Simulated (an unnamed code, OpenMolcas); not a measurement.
## [CF3]− (SMILES F[C-](F)F): the energy, rung by rung

[CF3]−: 4 atoms, total charge -1, spin state singlet. As SMILES, `F[C-](F)F`. The shape is that of a PBE0-D4/def2-TZVPD optimisation.

```xyz
4

F    -1.2221    0.0388    0.3319
C    -0.0667   -0.1005   -0.4815
F     0.6702   -1.0344    0.2937
F     0.6187    1.0961   -0.1442
```

Each level gives the energy change with the C2–F4 bond stretched from 1.420 to 3.549 Å (eV). The values are calculated.

```tsv
level	kind	program	value (eV)	less FCI/STO-3G	CPU time (all runs)
HF/STO-3G (restricted)	Hartree–Fock	unnamed code	7.85	+3.65	0.18 s
SVWN5/STO-3G (restricted)	LDA	unnamed code	4.50	+0.30	1.2 s
BLYP/STO-3G (restricted)	GGA	unnamed code	3.71	-0.49	2 s
B3LYP/STO-3G (unrestricted)	global hybrid	OpenMolcas	3.85	-0.35	–
wB97X/STO-3G (restricted)	range-separated hybrid	unnamed code	5.82	+1.62	8.7 s
MP2/STO-3G (restricted)	perturbation theory	unnamed code	5.30	+1.10	0.24 s
BCCD(T)/STO-3G (restricted)	coupled cluster or CI	unnamed code	4.08	-0.12	0.58 s
CCSD/STO-3G (restricted)	coupled cluster or CI	unnamed code	4.37	+0.17	0.48 s
FCI/STO-3G	exact in the basis	unnamed code	4.20	0.00	2.6 s
```

FCI/STO-3G is exact within its basis and frozen core, so for wave-function methods in that basis the difference is their error; functionals converge differently with the basis, so for them it is only a difference. A spin-restricted reference rises too steeply as a bond breaks; here HF/STO-3G, SVWN5/STO-3G, wB97X/STO-3G, MP2/STO-3G, CCSD/STO-3G lie well above the multireference or unrestricted value. Where it was recorded, the anion's HOMO is positive in B3LYP/STO-3G: a fault of the level (basis or self-interaction), which says nothing on whether the real anion is bound. Sets without diffuse functions describe the anion poorly. The first shape isn't each level's own minimum. The values span 3.71 to 7.85 eV. Spin contamination of the reference (⟨S²⟩ at least 0.1 too high) touches B3LYP/STO-3G. All rows use very small basis sets, so none should be taken for the real molecule's value. In so small a basis fixed costs decide the times, and correlated methods can beat functionals. CPU times are rough (shared hosts, several kinds of processor).

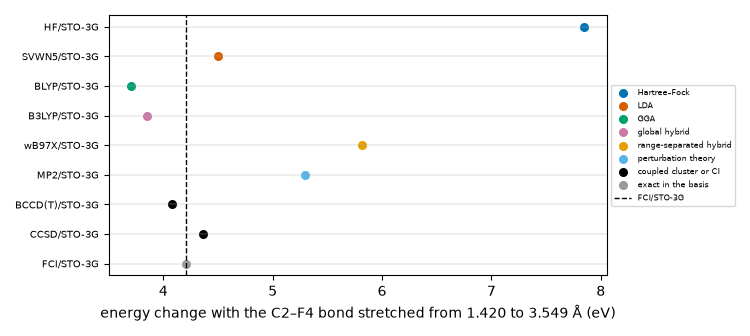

The values of the table, level by level.

Hardware used for the timed runs behind this: one thread of Arm Neoverse V2. The machines were shared, and the unnamed code was a development build.
